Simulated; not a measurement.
# Ge3S2: one candidate structure, part 2 of 3

Where does Ge3S2 go from the start given, anti-A-type sesquioxide type (P-3m1, No. 164)?

DFT r2SCAN, scalar-relativistic, plane waves, PAW. The steps go on from the part before.

### 3 Rough relaxation on the coarse mesh

Edit input.yaml of step 2 so:

```diff
@@ -24 +24,6 @@
   eigenvalues: true
+relax:
+  adjacent_minimum: "off"
+  f_tol: 0.04
+  max_steps: 70
+  cell: { stress_tol: 0.4 }
```

On the command line:

```console
$ dft run input.yaml --threads 1 --pin off --max-ram 2560MiB --backend cpu --events-out ev --progress --plain --runs-dir out
```

Log:

```text
Warning: RAYON_NUM_THREADS=1 ignored (pool sized by the plan → 1); use --threads N
Engine: dft, x86_64-unknown-linux-gnu
Pseudopotentials: kind: paw
Pseudopotential: Ge, paw, valence charge 14, recommended cutoff 500 eV (meta_gga), Ge.paw
Pseudopotential: S, paw, valence charge 6, recommended cutoff 500 eV (meta_gga), S.paw
Functional definition: r2SCAN
  parameter k0 = 0.174
  parameter k1 = 0.065
  parameter a1 = 4.9479
  exchange = r2scan_x(k0 = k0, k1 = k1, a1 = a1)
  correlation = r2scan_c
Crystal: 5 atoms, lattice volume = 93.198 Å³
Basis set: ecut = 500 eV, 2381 PW (Γ), exchange–correlation on 120×120×192 points (64 copies of the dense FFT grid, shifted against one another)
Bands: 33, of which v1, the nominal top of the filled ones, is band 27 counted from 1 (26 counted from 0)
Symmetry: 12 space group operations
Space group: P-3m1 (ITA 164), of the structure as read, at distance tolerance 4.5e-5 Å
k-points: 24 of 144
Non-local potential: Ge, projectors of the file, l = 0: 2, l = 1: 2, l = 2: 3, l = 3: 1
Non-local potential: S, projectors of the file, l = 0: 2, l = 1: 2, l = 2: 2
PAW form: soft (Blöchl's): semilocal exchange-correlation on the pseudo side does not see the compensation charge
PAW frozen core: Ge, regenerated for the run's functional (the file was generated under x = pbe(κ = 0.804, μ = 0.2195149727645171), c = pbe(β = 0.06672455060314922))
PAW frozen core: S, regenerated for the run's functional (the file was generated under x = pbe(κ = 0.804, μ = 0.2195149727645171), c = pbe(β = 0.06672455060314922))
PAW one-centre angular grid: Ge, 590 points (default); XC on 160 Gauss nodes
PAW one-centre angular grid: S, 302 points (default); XC on 160 Gauss nodes
Initial density: superposition of atomic densities (neutral atoms: chi_scale 0, normalization atom), corrected by the library's trained network
Initial wavefunctions: pseudopotential atomic-orbital guess
Functional: x = r2scan, c = r2scan; τ floored in thin density (d = 2e-4 eV/Å³)
SCF iter   1: F=-14716.892381 eV  HF=-14716.951646 eV  |F-HF|=5.93e-2  |Δ(HF+E_count)|=         —  Δρ=8.80e-3  dr2=1.05e-1  dr2_τ=1.07e-2  ethr=1.77e-3  ⟨swp⟩=6.2  Hψ=3339  notcnv=0
preconditioner: auto → Kerker (q_TF=auto, 2.491 Å⁻¹)  [metal: Δε(μ)=0.018 eV  Ē_g=19.967 eV  σ=0.100 eV  W_gap=0.10  n_scr=22 (ndim 8)  ℏωp=28.3 eV  f_vac=0.001  D(μ)=2.04/eV (n_scr^D=10)]
SCF iter   2: F=-14716.958672 eV  HF=-14716.966426 eV  |F-HF|=7.75e-3  |Δ(HF+E_count)|=   1.48e-2  Δρ=3.40e-3  dr2=1.69e-2  dr2_τ=6.88e-4  ethr=1.95e-4  ⟨swp⟩=2.0  Hψ=1846  notcnv=0  defer=26
SCF iter   3: F=-14716.962930 eV  HF=-14716.964281 eV  |F-HF|=1.35e-3  |Δ(HF+E_count)|=   2.15e-3  Δρ=1.84e-3  dr2=4.86e-3  dr2_τ=4.87e-5  ethr=3.12e-5  ⟨swp⟩=2.5  Hψ=1093  notcnv=0  defer=26
SCF iter   4: F=-14716.963996 eV  HF=-14716.963995 eV  |F-HF|=4.70e-7  |Δ(HF+E_count)|=   2.86e-4  Δρ=6.24e-4  dr2=6.59e-4  dr2_τ=8.13e-6  ethr=9.00e-6  ⟨swp⟩=2.0  Hψ=1059  notcnv=0  defer=26
SCF iter   5: F=-14716.964063 eV  HF=-14716.964077 eV  |F-HF|=1.45e-5  |Δ(HF+E_count)|=   8.20e-5  Δρ=1.97e-4  dr2=5.53e-5  dr2_τ=5.27e-7  ethr=1.22e-6  ⟨swp⟩=2.0  Hψ=1087  notcnv=0  defer=26
SCF iter   6: F=-14716.964078 eV  HF=-14716.964084 eV  |F-HF|=6.47e-6  |Δ(HF+E_count)|=   6.76e-6  Δρ=6.10e-5  dr2=2.67e-6  dr2_τ=5.18e-8  ethr=1.02e-7  ⟨swp⟩=2.0  Hψ=1178  notcnv=0  defer=26
SCF iter   7: F=-14716.964081 eV  HF=-14716.964081 eV  |F-HF|=5.19e-8  |Δ(HF+E_count)|=   2.49e-6  Δρ=2.77e-5  dr2=6.88e-7  dr2_τ=2.99e-8  ethr=4.95e-9  ⟨swp⟩=2.0  Hψ=1419  notcnv=0  defer=26
SCF iter   8: F=-14716.964082 eV  HF=-14716.964082 eV  |F-HF|=2.01e-8  |Δ(HF+E_count)|=   2.40e-7  Δρ=5.81e-6  dr2=3.70e-8  dr2_τ=1.09e-9  ethr=1.85e-10  ⟨swp⟩=7.0  Hψ=3496  notcnv=0
SCF 1 converged in 8 iterations: F = -14716.964082 eV  dr2 = 3.70e-8
relax step   1: F+E_penalty+E_count = -14716.96408176 eV  Δ(F+E_penalty+E_count) = +0.000e0 eV  max|allowed force component| = 1.109e0 eV/Å  Δτ_max = 0.0000 Å  P = +12.038 GPa  Ω = 93.198 Å³  (8 SCF iters, dr2 threshold 1.00e-7 eV, accepted)
Crystal: 5 atoms, lattice volume = 103.524 Å³
Basis set: ecut = 500 eV, 2621 PW (Γ), exchange–correlation on 120×120×192 points (64 copies of the dense FFT grid, shifted against one another)
Initial density: handed on by an earlier stage of this run
Initial wavefunctions: those handed on with the density
iter 1 solved again at ethr=3.79e-4 eV; its pass at ethr=3.10e-3 eV (dr2=2.05e-1 eV) is discarded
SCF iter   1: F=-14717.454824 eV  HF=-14717.201832 eV  |F-HF|=2.53e-1  |Δ(HF+E_count)|=         —  Δρ=9.34e-3  dr2=2.09e-1  dr2_τ=1.31e-1  ethr=3.79e-4  ⟨swp⟩=1.0  Hψ=4135  notcnv=0
preconditioner: auto → LDOS  [metal: Δε(μ)=0.101 eV  Ē_g=19.422 eV  σ=0.100 eV  W_gap=0.50  n_scr=22 (ndim 8)  ℏωp=26.8 eV  f_vac=0.025  D(μ)=1.21/eV (n_scr^D=2)  β→1.0]
SCF iter   2: F=-14717.463929 eV  HF=-14717.699523 eV  |F-HF|=2.36e-1  |Δ(HF+E_count)|=   4.98e-1  Δρ=1.01e-2  dr2=2.88e-1  dr2_τ=8.26e-3  ethr=3.79e-4  ⟨swp⟩=3.1  Hψ=1826  notcnv=0
SCF iter   3: F=-14717.621072 eV  HF=-14717.635905 eV  |F-HF|=1.48e-2  |Δ(HF+E_count)|=   6.36e-2  Δρ=3.00e-3  dr2=2.08e-2  dr2_τ=2.22e-4  ethr=3.79e-4  ⟨swp⟩=2.0  Hψ=1298  notcnv=0  defer=20
SCF iter   4: F=-14717.631586 eV  HF=-14717.632069 eV  |F-HF|=4.83e-4  |Δ(HF+E_count)|=   3.84e-3  Δρ=5.51e-4  dr2=6.90e-4  dr2_τ=1.26e-5  ethr=3.85e-5  ⟨swp⟩=2.1  Hψ=1121  notcnv=0  defer=20
SCF iter   5: F=-14717.632008 eV  HF=-14717.632059 eV  |F-HF|=5.06e-5  |Δ(HF+E_count)|=   1.01e-5  Δρ=1.70e-4  dr2=5.74e-5  dr2_τ=1.73e-6  ethr=1.28e-6  ⟨swp⟩=2.0  Hψ=1288  notcnv=0  defer=20
SCF iter   6: F=-14717.632036 eV  HF=-14717.632049 eV  |F-HF|=1.35e-5  |Δ(HF+E_count)|=   9.36e-6  Δρ=7.67e-5  dr2=1.45e-5  dr2_τ=8.75e-8  ethr=1.06e-7  ⟨swp⟩=2.0  Hψ=1184  notcnv=0  defer=20
SCF iter   7: F=-14717.632045 eV  HF=-14717.632046 eV  |F-HF|=6.93e-7  |Δ(HF+E_count)|=   3.54e-6  Δρ=2.57e-5  dr2=1.23e-6  dr2_τ=2.19e-8  ethr=2.68e-8  ⟨swp⟩=2.0  Hψ=1181  notcnv=0  defer=20
SCF iter   8: F=-14717.632046 eV  HF=-14717.632046 eV  |F-HF|=5.11e-8  |Δ(HF+E_count)|=   6.64e-8  Δρ=6.12e-6  dr2=7.37e-8  dr2_τ=8.98e-10  ethr=9.26e-10  ⟨swp⟩=8.5  Hψ=3176  notcnv=0
SCF 2 converged in 8 iterations: F = -14717.632046 eV  dr2 = 7.37e-8
relax step   2: F+E_penalty+E_count = -14717.63204580 eV  Δ(F+E_penalty+E_count) = -6.680e-1 eV  max|allowed force component| = 3.836e-1 eV/Å  Δτ_max = 0.0871 Å  P = +3.490 GPa  Ω = 103.524 Å³  energy of the carried Pulay correction = -2.574e-3 eV  (8 SCF iters, dr2 threshold 5.00e-7 eV, accepted)
Crystal: 5 atoms, lattice volume = 107.833 Å³
Basis set: ecut = 500 eV, 2705 PW (Γ), exchange–correlation on 120×120×192 points (64 copies of the dense FFT grid, shifted against one another)
iter 1 solved again at ethr=3.41e-4 eV; its pass at ethr=3.10e-3 eV (dr2=1.84e-1 eV) is discarded
SCF iter   1: F=-14717.637659 eV  HF=-14717.510866 eV  |F-HF|=1.27e-1  |Δ(HF+E_count)|=         —  Δρ=8.21e-3  dr2=1.85e-1  dr2_τ=1.86e-1  ethr=3.41e-4  ⟨swp⟩=1.0  Hψ=4690  notcnv=0
preconditioner: auto → LDOS  [metal: Δε(μ)=0.004 eV  Ē_g=19.371 eV  σ=0.100 eV  W_gap=0.02  n_scr=22 (ndim 8)  ℏωp=26.3 eV  f_vac=0.036  D(μ)=3.25/eV (n_scr^D=22)  β→1.0]
SCF iter   2: F=-14717.706088 eV  HF=-14717.840374 eV  |F-HF|=1.34e-1  |Δ(HF+E_count)|=   3.30e-1  Δρ=8.79e-3  dr2=1.89e-1  dr2_τ=2.46e-3  ethr=3.41e-4  ⟨swp⟩=3.0  Hψ=1779  notcnv=0
SCF iter   3: F=-14717.795614 eV  HF=-14717.805959 eV  |F-HF|=1.03e-2  |Δ(HF+E_count)|=   3.44e-2  Δρ=2.84e-3  dr2=1.69e-2  dr2_τ=1.16e-4  ethr=3.41e-4  ⟨swp⟩=2.2  Hψ=1352  notcnv=0  defer=7
SCF iter   4: F=-14717.803190 eV  HF=-14717.803374 eV  |F-HF|=1.84e-4  |Δ(HF+E_count)|=   2.59e-3  Δρ=4.75e-4  dr2=3.61e-4  dr2_τ=1.15e-5  ethr=3.13e-5  ⟨swp⟩=2.5  Hψ=1485  notcnv=0  defer=7
SCF iter   5: F=-14717.803379 eV  HF=-14717.803395 eV  |F-HF|=1.59e-5  |Δ(HF+E_count)|=   2.12e-5  Δρ=1.34e-4  dr2=2.16e-5  dr2_τ=4.77e-7  ethr=6.68e-7  ⟨swp⟩=2.0  Hψ=1290  notcnv=0  defer=7
SCF iter   6: F=-14717.803392 eV  HF=-14717.803395 eV  |F-HF|=2.27e-6  |Δ(HF+E_count)|=   1.79e-8  Δρ=4.54e-5  dr2=1.80e-6  dr2_τ=4.53e-8  ethr=4.01e-8  ⟨swp⟩=2.0  Hψ=1436  notcnv=0  defer=7
SCF iter   7: F=-14717.803394 eV  HF=-14717.803394 eV  |F-HF|=1.77e-7  |Δ(HF+E_count)|=   4.65e-7  Δρ=1.54e-5  dr2=2.06e-7  dr2_τ=5.15e-9  ethr=9.26e-10  ⟨swp⟩=7.0  Hψ=3533  notcnv=0
SCF 3 converged in 7 iterations: F = -14717.803394 eV  dr2 = 2.06e-7
relax step   3: F+E_penalty+E_count = -14717.80339448 eV  Δ(F+E_penalty+E_count) = -1.713e-1 eV  max|allowed force component| = 1.767e-1 eV/Å  Δτ_max = 0.1507 Å  P = -0.042 GPa  Ω = 107.833 Å³  energy of the carried Pulay correction = -3.570e-3 eV  (7 SCF iters, dr2 threshold 5.00e-7 eV, accepted)
[... from here on, the SCF cycles and remarks between the steps are left out ...]
relax step   4: F+E_penalty+E_count = -14717.91399846 eV  Δ(F+E_penalty+E_count) = -1.106e-1 eV  max|allowed force component| = 1.905e-1 eV/Å  Δτ_max = 0.1367 Å  P = -0.954 GPa  Ω = 107.544 Å³  energy of the carried Pulay correction = -3.505e-3 eV  (7 SCF iters, dr2 threshold 5.00e-7 eV, accepted)
relax step   5: F+E_penalty+E_count = -14718.11234483 eV  Δ(F+E_penalty+E_count) = -1.983e-1 eV  max|allowed force component| = 4.072e-1 eV/Å  Δτ_max = 0.1564 Å  P = -0.957 GPa  Ω = 105.956 Å³  energy of the carried Pulay correction = -3.142e-3 eV  (7 SCF iters, dr2 threshold 5.00e-7 eV, accepted)
relax step   6: F+E_penalty+E_count = -14718.28099612 eV  Δ(F+E_penalty+E_count) = -1.687e-1 eV  max|allowed force component| = 2.798e-1 eV/Å  Δτ_max = 0.0969 Å  P = -0.218 GPa  Ω = 103.672 Å³  energy of the carried Pulay correction = -2.609e-3 eV  (7 SCF iters, dr2 threshold 5.00e-7 eV, accepted)
relax step   7: F+E_penalty+E_count = -14718.29398264 eV  Δ(F+E_penalty+E_count) = -1.299e-2 eV  max|allowed force component| = 2.074e-1 eV/Å  Δτ_max = 0.0719 Å  P = +1.702 GPa  Ω = 100.784 Å³  energy of the carried Pulay correction = -1.918e-3 eV  (8 SCF iters, dr2 threshold 5.00e-7 eV, accepted)
relax step   8: F+E_penalty+E_count = -14718.41743392 eV  Δ(F+E_penalty+E_count) = -1.235e-1 eV  max|allowed force component| = 1.937e-1 eV/Å  Δτ_max = 0.1533 Å  P = +0.452 GPa  Ω = 104.183 Å³  energy of the carried Pulay correction = -2.729e-3 eV  (7 SCF iters, dr2 threshold 5.00e-7 eV, accepted)
relax step   9: F+E_penalty+E_count = -14718.46146988 eV  Δ(F+E_penalty+E_count) = -4.404e-2 eV  max|allowed force component| = 5.827e-1 eV/Å  Δτ_max = 0.1951 Å  P = -0.285 GPa  Ω = 107.316 Å³  energy of the carried Pulay correction = -3.453e-3 eV  (7 SCF iters, dr2 threshold 5.00e-7 eV, accepted)
relax step  10: F+E_penalty+E_count = -14718.40885306 eV  Δ(F+E_penalty+E_count) = +5.262e-2 eV  max|allowed force component| = 4.491e-1 eV/Å  Δτ_max = 0.1427 Å  P = -4.179 GPa  Ω = 111.282 Å³  energy of the carried Pulay correction = -4.338e-3 eV  (8 SCF iters, dr2 threshold 5.00e-7 eV, rejected (line search))
relax step  11: F+E_penalty+E_count = -14718.53523748 eV  Δ(F+E_penalty+E_count) = -7.377e-2 eV  max|allowed force component| = 3.605e-1 eV/Å  Δτ_max = 0.0845 Å  P = -0.232 GPa  Ω = 104.797 Å³  energy of the carried Pulay correction = -2.873e-3 eV  (9 SCF iters, accepted)
relax step  12: F+E_penalty+E_count = -14718.57635405 eV  Δ(F+E_penalty+E_count) = -4.112e-2 eV  max|allowed force component| = 2.297e-1 eV/Å  Δτ_max = 0.0951 Å  P = -0.163 GPa  Ω = 103.178 Å³  energy of the carried Pulay correction = -2.492e-3 eV  (6 SCF iters, dr2 threshold 5.00e-7 eV, accepted)
relax step  13: F+E_penalty+E_count = -14718.57917037 eV  Δ(F+E_penalty+E_count) = -2.816e-3 eV  max|allowed force component| = 1.134e-2 eV/Å  Δτ_max = 0.0370 Å  P = +0.275 GPa  Ω = 101.861 Å³  energy of the carried Pulay correction = -2.178e-3 eV  (5 SCF iters, dr2 threshold 5.00e-7 eV, accepted)
relax step  14: F+E_penalty+E_count = -14718.58360320 eV  Δ(F+E_penalty+E_count) = -4.433e-3 eV  max|allowed force component| = 1.231e-2 eV/Å  Δτ_max = 0.0161 Å  P = +0.040 GPa  Ω = 102.125 Å³  energy of the carried Pulay correction = -2.241e-3 eV  (5 SCF iters, dr2 threshold 5.00e-7 eV, accepted)
Basis set: ecut = 500 eV, 2571 PW (Γ), exchange–correlation on 144×144×180 points (64 copies of the dense FFT grid, shifted against one another)
Initial wavefunctions: pseudopotential atomic-orbital guess (no wavefunctions were taken with the density)
iter 1 solved again at ethr=2.07e-7 eV; its pass at ethr=3.10e-3 eV (dr2=1.12e-4 eV) is discarded
SCF iter   1: F=-14718.587002 eV  HF=-14718.578121 eV  |F-HF|=8.88e-3  |Δ(HF+E_count)|=         —  Δρ=1.17e-3  dr2=3.36e-5  dr2_τ=2.02e-5  ethr=2.07e-7  ⟨swp⟩=2.3  Hψ=5061  notcnv=0
preconditioner: auto → LDOS  [metal: Δε(μ)=0.076 eV  Ē_g=19.765 eV  σ=0.100 eV  W_gap=0.41  n_scr=22 (ndim 8)  ℏωp=27.0 eV  f_vac=0.030  D(μ)=1.59/eV (n_scr^D=8)  β→1.0]
SCF iter   2: F=-14718.587032 eV  HF=-14718.587049 eV  |F-HF|=1.70e-5  |Δ(HF+E_count)|=   8.93e-3  Δρ=1.08e-4  dr2=5.72e-6  dr2_τ=1.62e-7  ethr=6.22e-8  ⟨swp⟩=2.0  Hψ=1547  notcnv=0
SCF iter   3: F=-14718.587032 eV  HF=-14718.587026 eV  |F-HF|=5.99e-6  |Δ(HF+E_count)|=   2.32e-5  Δρ=5.15e-5  dr2=1.30e-6  dr2_τ=3.46e-7  ethr=1.06e-8  ⟨swp⟩=2.0  Hψ=1542  notcnv=0
SCF iter   4: F=-14718.587039 eV  HF=-14718.587038 eV  |F-HF|=4.29e-7  |Δ(HF+E_count)|=   1.26e-5  Δρ=1.25e-5  dr2=8.51e-8  dr2_τ=2.00e-8  ethr=2.42e-9  ⟨swp⟩=2.0  Hψ=1446  notcnv=0
SCF iter   5: F=-14718.587039 eV  HF=-14718.587039 eV  |F-HF|=2.60e-9  |Δ(HF+E_count)|=   5.39e-7  Δρ=2.62e-6  dr2=1.10e-8  dr2_τ=5.37e-10  ethr=1.58e-10  ⟨swp⟩=2.0  Hψ=1446  notcnv=0
SCF iter   6: F=-14718.587039 eV  HF=-14718.587039 eV  |F-HF|=1.12e-9  |Δ(HF+E_count)|=   4.21e-9  Δρ=5.84e-7  dr2=1.47e-10  dr2_τ=3.40e-11  ethr=5.93e-12  ⟨swp⟩=5.1  Hψ=2776  notcnv=0
SCF 15 converged in 6 iterations: F = -14718.587039 eV  dr2 = 1.47e-10
relax step  15: F+E_penalty+E_count = -14718.58703899 eV  Δ(F+E_penalty+E_count) = -3.436e-3 eV  max|allowed force component| = 1.239e-2 eV/Å  Δτ_max = 0.0000 Å  P = +0.030 GPa  Ω = 102.125 Å³  stress off target by 9.17e-2 GPa  SCF on the basis re-selected at this cell (its energy is not comparable with the rows above)  (6 SCF iters)
basis re-selected at this cell: Δ(F+E_penalty+E_count) = -3.436e-3 eV, ΔP = -0.010 GPa vs the last step (what re-selecting the basis moved, of the pressure what is left beyond the Pulay correction that the steps carried, after the strain that the cell walked since its last selection, with what the two solves' SCF thresholds leave and, on support functions, any second-order correction that the steps lacked; it is no measure of the basis error at this ecutwfc). The dense FFT grid was sized anew with the basis: this SCF ran on 36×36×45 points, the steps before it on 30×30×48, so part of this shift can come from that change (see relax.cell in the input reference). This SCF's stress stands 9.17e-2 GPa from its target on what of the cell is left free (relax.cell.stress_tol is 4.00e-1 GPa) and its largest allowed force component is 1.24e-2 eV/Å (relax.f_tol is 4.00e-2 eV/Å): within both
SCF converged after 6 iterations
Free energy (F): -14718.587039 eV
Harris-Foulkes:  -14718.587039 eV  (|F-HF|=1.12e-9)
Internal energy: -14718.579119 eV  (E = F + TS)
E sigma→0 (E₀):  -14718.583079 eV
Entropy (-TS):   -0.007920 eV (-1.584 meV/atom)
Fermi energy:    8.475677 eV
--- Per-component energies (eV) ---
  E_band       = -465.921121
  E_kinetic    = 539.468868
  E_local      = -7511.319893  (includes V_loc(G=0)·N_el)
  E_nonlocal   = 1306.033635
  E_hartree    = 3266.313552
  E_xc         = -387.871797
  E_vxc        = -389.269247  (∫ρ·V_xc dr)
  E_paw        = -7309.053892  (= ΣΔE_a)
  E_vpaw       = -964.050977  (= ΣTr[D̂ρ^β])
  E_aug_tail   = 0.000049  (compensation charges beyond the density's cutoff)
  E_vtau       = 20.589399  (kinetic-family band-sum trace: ∫τ·v_τ [+ j·A + Jᵃ·Aᵃ] dr)
  E_ewald      = -4618.672811
  E_core_change = -3.476831  (= ΣΔE_core)
  E_smearing   = -0.007920  (= −TS)
  E_closure    = 0.000000  (closes the sum)
  Σ components = -14718.587039   (vs F -14718.587039, Δ=0.00e0)
--- Forces (eV/Å), atoms counted from 1 ---
  atom   1  Ge     0.00000000     0.00000000     0.00000000
  atom   2  Ge    -0.00000000     0.00000000     0.01238935
  atom   3  Ge    -0.00000000    -0.00000000    -0.01238935
  atom   4  S      0.00000000     0.00000000     0.01191379
  atom   5  S      0.00000000    -0.00000000    -0.01191379
  max |Σ_I F_I| component: 1.85e-17 eV/Å
--- Stress (GPa, compression-positive) ---
        0.091560       0.000000       0.000000
        0.000000       0.091560       0.000000
        0.000000       0.000000      -0.091659
  P = ⅓ Tr σ = 0.0305 GPa (0.305 kbar)
--- Band table (eV; the first three rows and the last of 24) ---
  k-point 0: bands = ["-17.2890", "-17.2890", "-17.2763", "-17.2300", "-17.2300", "-17.2206", "-17.2206", "-17.1984", "-17.1984", "-17.1886", "-17.1773", "-17.1643", "-17.1643", "-17.1477", "-17.1477", "-7.3396", "-4.5249", "-1.2177", "-0.3060", "3.4639", "3.5377", "3.5377", "5.2242", "5.7016", "5.7016", "6.3544", "7.1193", "7.1193", "10.0266", "10.3745", "10.3745", "11.8973", "11.8973"]
  k-point 1: bands = ["-17.2886", "-17.2886", "-17.2764", "-17.2299", "-17.2299", "-17.2210", "-17.2210", "-17.1988", "-17.1988", "-17.1865", "-17.1785", "-17.1664", "-17.1664", "-17.1455", "-17.1455", "-7.2093", "-4.8285", "-1.8032", "1.0336", "3.0581", "3.6565", "3.6565", "4.8081", "5.6549", "5.6549", "7.0560", "7.0560", "7.3946", "9.2485", "9.2485", "9.5477", "11.3126", "13.3953"]
  k-point 2: bands = ["-17.2882", "-17.2882", "-17.2765", "-17.2296", "-17.2296", "-17.2216", "-17.2216", "-17.1991", "-17.1991", "-17.1831", "-17.1811", "-17.1680", "-17.1680", "-17.1436", "-17.1436", "-7.0458", "-5.1623", "-2.0141", "2.4321", "2.6302", "3.8005", "3.8005", "4.1820", "5.5238", "5.5238", "7.1853", "7.1853", "8.2414", "8.4494", "8.4494", "9.6050", "10.0481", "13.5022"]
  k-point 23: bands = ["-17.2784", "-17.2751", "-17.2751", "-17.2365", "-17.2365", "-17.2194", "-17.2188", "-17.1914", "-17.1914", "-17.1784", "-17.1784", "-17.1685", "-17.1658", "-17.1619", "-17.1619", "-5.6744", "-5.6744", "-1.1141", "-1.1141", "-0.5132", "2.0844", "5.6886", "5.6886", "6.3372", "6.4239", "6.4239", "8.2377", "8.2377", "8.9534", "10.7673", "10.7673", "12.3781", "13.8388"]
--- Relaxed structure (14 steps of the walk, 13 accepted, 1 SCFs on fresh bases) ---
  F+E_penalty+E_count = -14718.58703899 eV   max|allowed force component| = 1.239e-2 eV/Å   (the final SCF, on the basis selected at the relaxed cell)
  cell:  # Å, volume = 102.1245 Å³
    - [4.5852951119459355, -9.06168313643825e-33, 9.299813775830818e-34]
    - [-2.2926475559729678, 3.970982050793792, 7.282527163224758e-32]
    - [1.003786847624697e-32, 5.425874852025389e-32, 5.608733433123514]
  atoms:
    - { symbol: Ge, position: [1.4239187735908955e-33, -9.390496900319981e-35, 4.345928896815704e-19] }
    - { symbol: Ge, position: [0.3333333333333333, 0.6666666666666666, 0.7608978013708252] }
    - { symbol: Ge, position: [0.6666666666666666, 0.3333333333333333, 0.23910219862917495] }
    - { symbol: S, position: [0.3333333333333333, 0.6666666666666666, 0.34512510688937253] }
    - { symbol: S, position: [0.6666666666666666, 0.3333333333333333, 0.6548748931106276] }
```

Run time: 92 s. Hardware: 1 thread of Intel Xeon 6975P-C (Granite Rapids), shared host; peak memory 0.71 GiB.

The steps of the relaxation:

| step | E - E(step 1) (eV/cell) | largest force component (eV/Å) | pressure (GPa) | volume (Å³) |
| --- | --- | --- | --- | --- |
| 1 | 0.0000 | 1.1090 | 12.04 | 93.20 |
| 2 | -0.6680 | 0.3836 | 3.49 | 103.52 |
| 3 | -0.8393 | 0.1767 | -0.04 | 107.83 |
| 4 | -0.9499 | 0.1905 | -0.95 | 107.54 |
| 5 | -1.1483 | 0.4072 | -0.96 | 105.96 |
| 6 | -1.3169 | 0.2798 | -0.22 | 103.67 |
| 7 | -1.3299 | 0.2074 | 1.70 | 100.78 |
| 8 | -1.4534 | 0.1937 | 0.45 | 104.18 |
| 9 | -1.4974 | 0.5827 | -0.28 | 107.32 |
| 10 | -1.4448 | 0.4491 | -4.18 | 111.28 |
| 11 | -1.5712 | 0.3605 | -0.23 | 104.80 |
| 12 | -1.6123 | 0.2297 | -0.16 | 103.18 |
| 13 | -1.6151 | 0.0113 | 0.27 | 101.86 |
| 14 | -1.6195 | 0.0123 | 0.04 | 102.12 |
| 15 | -1.6230 | 0.0124 | 0.03 | 102.12 |

Step 1 is the start. Step 15 repeats the geometry before it on a plane-wave basis chosen anew for that cell, so its energy need not be comparable with the rows above. Step 10 was tried and not accepted.

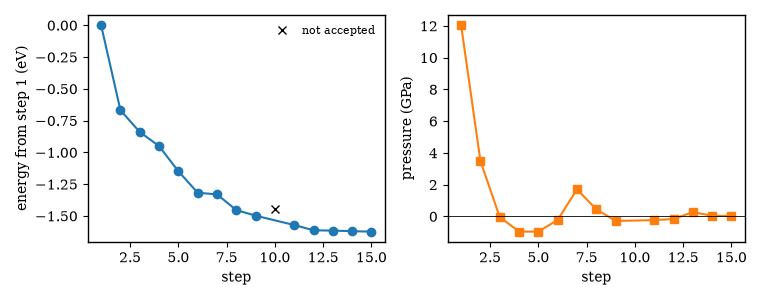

Energy and pressure along the relaxation.

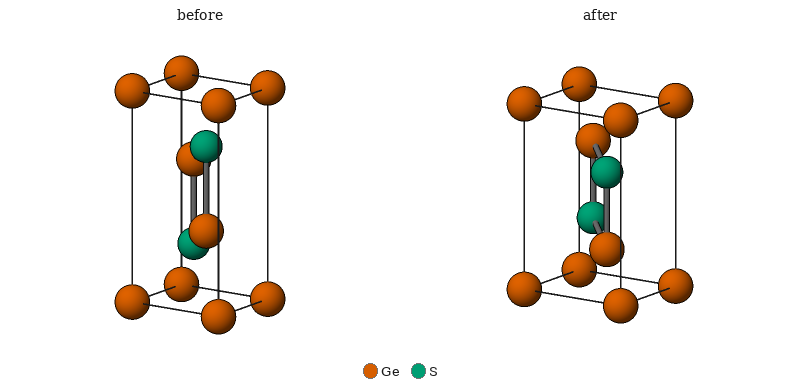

The structure before (left) and after (right) the relaxation, drawn at the same scale.

|  | before | after | change |
| --- | --- | --- | --- |
| a (Å) | 4.105 | 4.585 | +11.7 % |
| b (Å) | 4.105 | 4.585 | +11.7 % |
| c (Å) | 6.387 | 5.609 | -12.2 % |
| volume (Å³/atom) | 18.64 | 20.42 | +9.6 % |
| shortest distance (Å) | 2.472 | 2.332 | -5.7 % |
| space group (0.01 Å) | P-3m1 | P-3m1 | same |

Forces and stress were held to the start's 12 operations: a distortion of lower symmetry was not tested.

(Continued in part 3 of 3.)
